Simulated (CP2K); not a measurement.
# The O K edge of formaldehyde in the gas phase

Formaldehyde (CH₂O) as a free molecule: its O 1s excitations, computed by linear-response time-dependent DFT in CP2K (PBE with 45 % exact exchange, aug-cc-pVTZ basis) at a relaxed geometry; the core level is corrected by the GW2X method. Each line is drawn as a Gaussian of 0.4 eV full width. The dashed line marks the ionisation threshold.

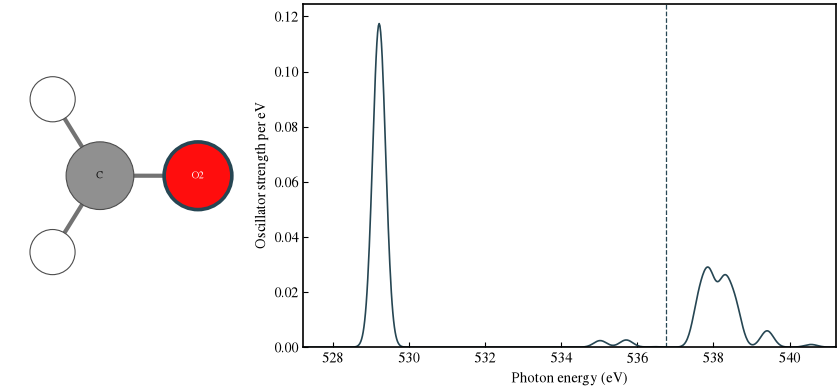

The first maximum lies at 529.2 eV, 7.5 eV below the threshold at 536.7 eV. Measured lines are widened by vibrations, which aren't included, and lines and thresholds may lie up to about 3 eV away. Lines above the threshold stand for a continuum and depend on the basis set.

Cost of the run (CP2K, core-level spectrum, PBEh(45%), all-electron, CH2O, 4 atoms, basis aug-cc-pVTZ): 11 s of wall time on 2 threads of Arm Neoverse V2, shared host.
